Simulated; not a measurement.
**C$_{2}$H$_{5}$FSeSi: density, localisation and related maps**

The calculation's input:

```
crystal:
  periodic: [false, false, false]
  atoms:
    - {symbol: F, position_ang: [-0.710285, -0.934571, 1.563040]}
    - {symbol: C, position_ang: [0.064164, -0.410830, 0.558965]}
    - {symbol: Se, position_ang: [1.941403, -0.768226, 0.769420]}
    - {symbol: C, position_ang: [-0.454779, -0.709269, -0.847302]}
    - {symbol: Si, position_ang: [-0.478575, 1.094823, -0.394107]}
    - {symbol: H, position_ang: [2.190213, 0.298873, 1.748695]}
    - {symbol: H, position_ang: [0.226832, -1.143662, -1.570446]}
    - {symbol: H, position_ang: [-1.431247, -1.188198, -0.835866]}
    - {symbol: H, position_ang: [-1.804007, 1.673238, -0.092429]}
    - {symbol: H, position_ang: [0.539380, 2.036723, -0.897071]}
basis:
  gaussian: {orbitals: def2-TZVPP}
hamiltonian: {xc: pbe0, dispersion: d4}
output: {orbitals: {seedname: orbitals}}
```

Launched as:

```sh
dft run in.yaml --threads 4 --pin off --events-out ev --progress --plain --max-ram 10444MiB
```

Geometry: PBE0-D4/def2-TZVP.

Theory: RKS PBE0-D4/def2-TZVPP.

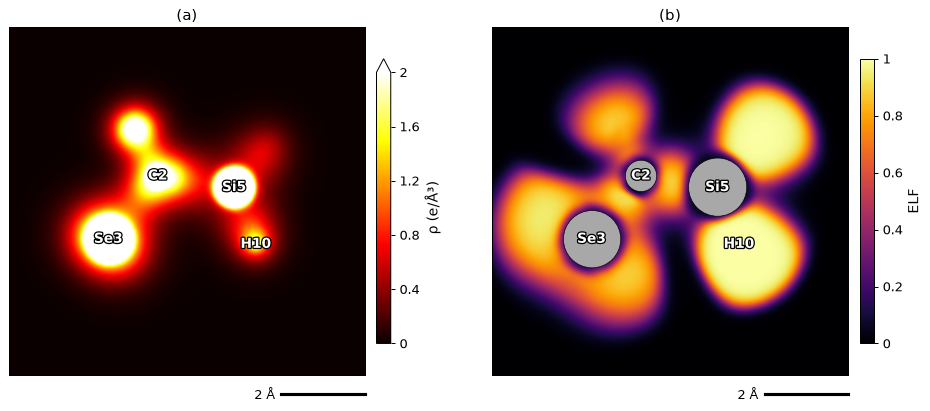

Figure 1. (a) electron density; (b) ELF on the plane of atoms Se3, C2 and Si5. Grey discs cover the atomic cores in the ELF map.

Interpret the plot.

Answer. Atoms in the plane: C, Se, Si and H. C–Si (1.86 Å): ρ at the midpoint is about 0.89 e/Å³; the ELF peaks at about 0.85 between the atoms; localised, covalent bonding. C–Se (1.92 Å): the density is about 1.1 e/Å³ at the midpoint; the ELF peaks at about 0.90 between the atoms, as expected for localised, covalent bonding. Si–H (1.48 Å): the density is about 0.83 e/Å³ at the midpoint; the ELF climbs to about 1 towards the hydrogen, as it does in any bond to H. The ELF also peaks beside Se3 and F1, away from the bonds: lone-pair regions.

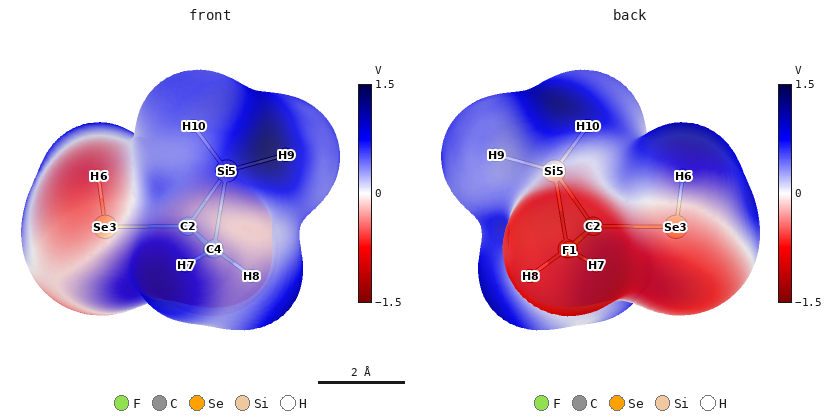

Figure 2. The electrostatic potential painted on the density surface at 0.002 e/bohr³, seen from the front and from behind; red is negative and blue positive.

Where is the surface potential most negative and most positive?

Answer. The most negative region (about −1.0 V) lies over F1, the most positive (about +1.4 V) over Si5.

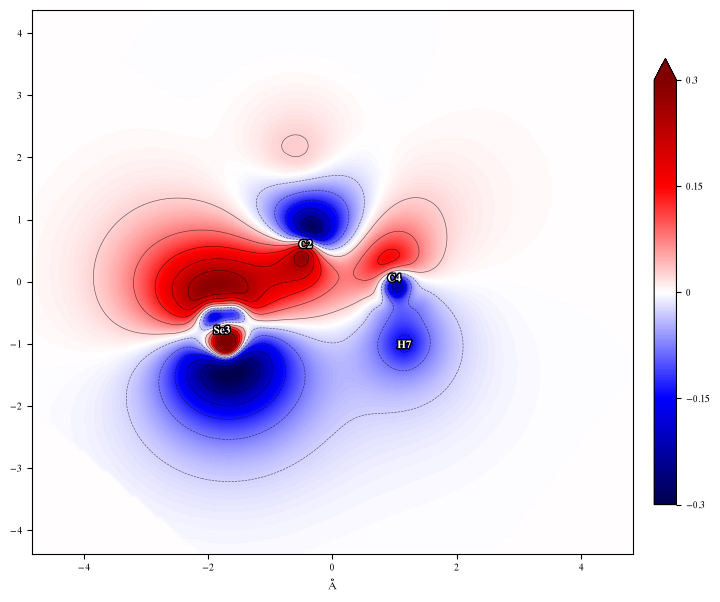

Figure 3. The HOMO−1 on the plane of atoms Se3, C2 and C4 (values in Å⁻³ᐟ²; the overall sign is arbitrary).

What is the character of this orbital?

Answer. Its weight (Hirshfeld) is mainly on Se3 (about 40 %), Si5 (about 20 %), C2 (about 15 %), C4 (about 10 %) and F1 (about 10 %). Its energy is −7.48 eV.

Run time: a run of the PBE0-D4/def2-TZVPP single point behind this (10 atoms in its input) needed 4.2 s on 4 threads of Arm Neoverse V1. The host was shared, and the program was a development build.
